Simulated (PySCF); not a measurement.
## Electronic structure of C₇H₆F (SMILES FC1=CCC=[C]C=C1) (doublet) in real space

```xyz
14

F     1.0346    2.4678    0.4832
C     0.5866    1.2216    0.1417
C    -0.7604    1.0724    0.1431
C    -1.4995   -0.1550   -0.2915
C    -0.8904   -1.2645    0.5543
C     0.3368   -1.5747    0.2501
C     1.4524   -1.0457   -0.3112
C     1.6286    0.3290   -0.2125
H    -1.3419    1.9189    0.4802
H    -1.3422   -0.3493   -1.3558
H    -2.5663   -0.0508   -0.1036
H    -1.4540   -1.6792    1.3720
H     2.2259   -1.6632   -0.7412
H     2.5890    0.7723   -0.4310
```

Geometry: GFN2-xTB.

Theory: UKS B3LYP, pcH-1 on C F H, non-relativistic, mean-field spin-orbit, GIAO in PySCF.

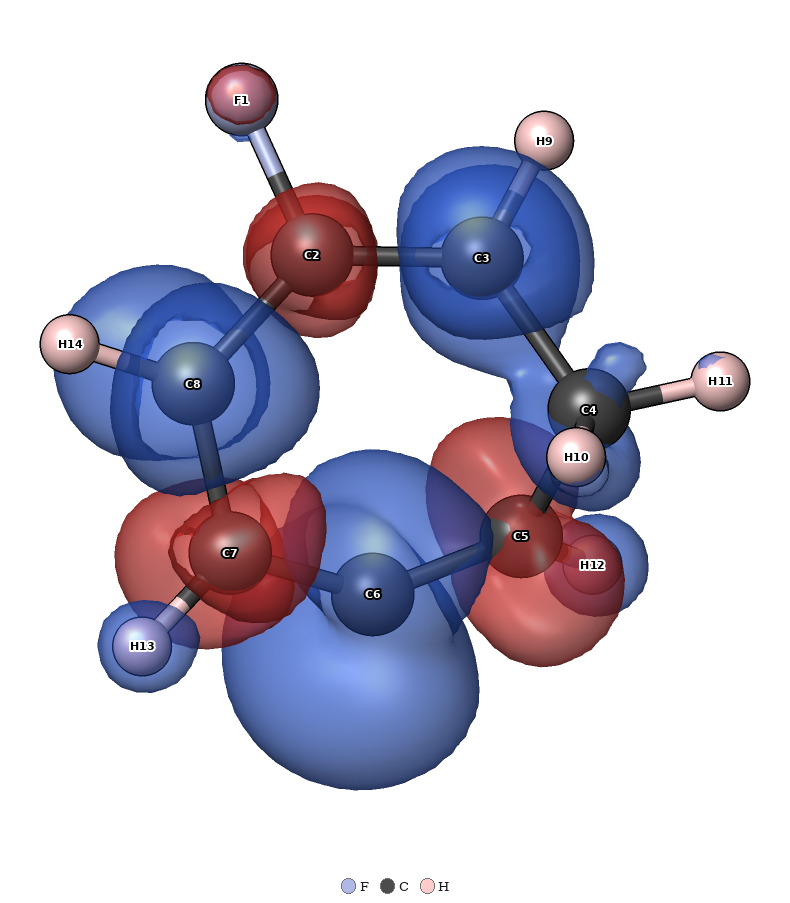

Figure 1. Isosurfaces of the spin density (α minus β) at +0.015 (blue) and −0.015 e/Å³ (red), seen at a tilt.

### Describe the spin distribution.

The unpaired spin (1 electron) lies mostly on C6 (about 0.5), C8 (about 0.2) and C3 (about 0.2), in electrons by Hirshfeld's partition.

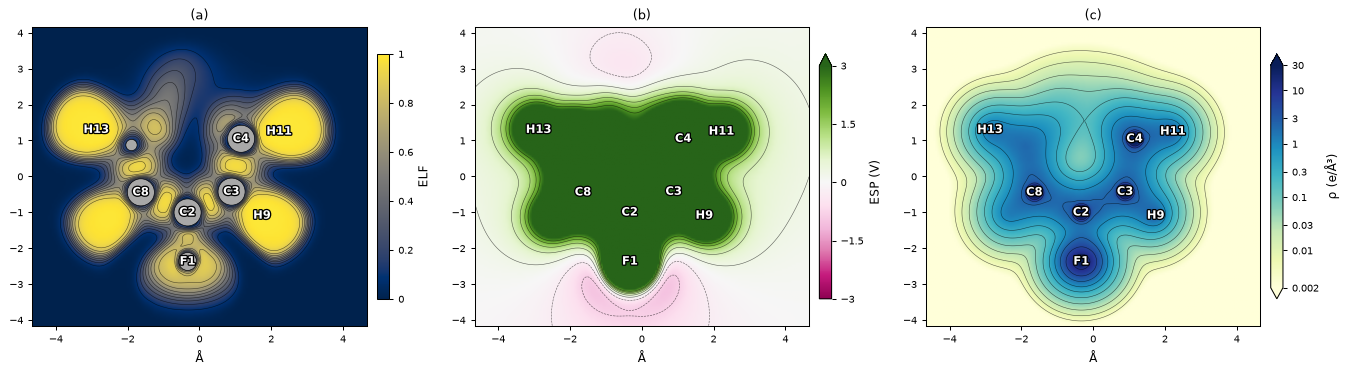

Figure 2. (a) electron localisation function; (b) electrostatic potential; (c) total electron density on the plane of atoms C3, C2 and C8. Grey discs cover the atomic cores in the ELF map.

### Describe what can be read from this map.

- Atoms in the plane: F, C and H.
- C–F (1.37 Å): ρ is about 2.1 e/Å³ halfway, with its minimum of 1.7 e/Å³ about 0.5 Å from C; the ELF peaks at about 0.85 between the atoms, as expected for a polar covalent bond.
- C–H (1.08 Å): the density is about 2 e/Å³ at the midpoint; the ELF climbs to about 1 towards the hydrogen, as it does in any bond to H; a covalent bond by its length.
- C–C (1.36 Å): the density is about 2.2 e/Å³ at the midpoint; the ELF peaks at about 0.95 between the atoms (localised, covalent bonding).
- C–C (1.42 Å): the density is about 2 e/Å³ at the midpoint; the ELF peaks at about 0.95 between the atoms, as expected for localised, covalent bonding.
- C–C (1.50 Å): ρ at the midpoint is about 1.7 e/Å³; the ELF peaks at about 0.95 between the atoms (a covalent bond).
- The ELF also peaks beside F1, away from the bonds: non-bonding electrons, paired or unpaired.
- In this plane, outside the dense part of the molecule, the potential is most negative (−1.0 V) near F1.

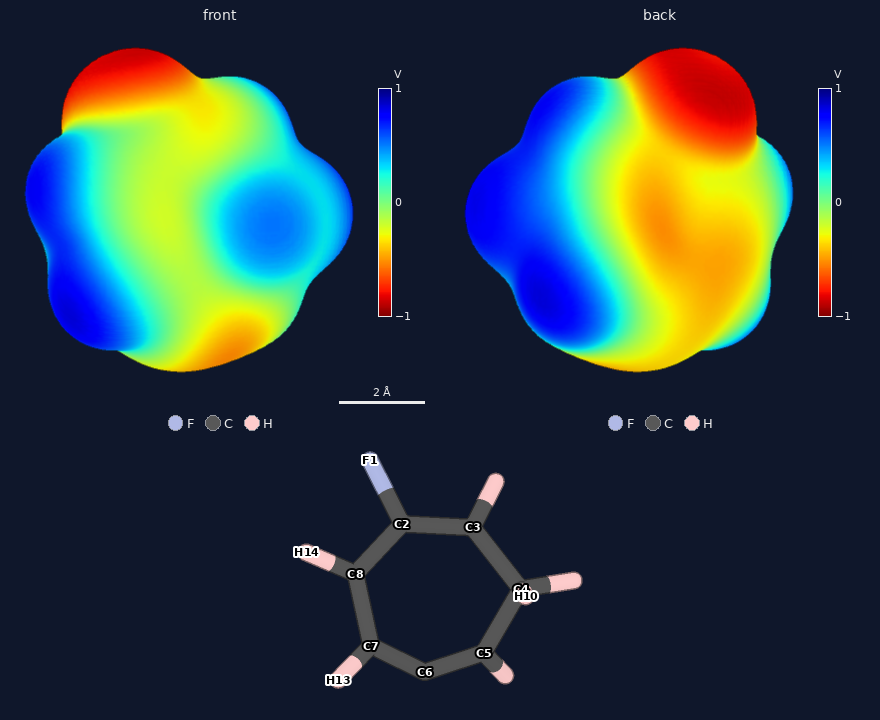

Figure 3. The molecular electrostatic potential painted on the density surface at 0.001 e/bohr³, seen from the front and from behind; the colour scale runs from red (negative) to blue (positive). The bare structure is drawn below in the same view.

### Where is the surface potential most negative and most positive?

The most negative region (about −0.9 V) lies over F1, the most positive (about +0.8 V) over H11, H12 and H13.

Run time: the PySCF run behind this (14 atoms in its input) took 59 s of wall time on one thread of Arm Neoverse V1, with a peak memory of 0.97 GiB. The host was shared with other jobs, which can slow a run.
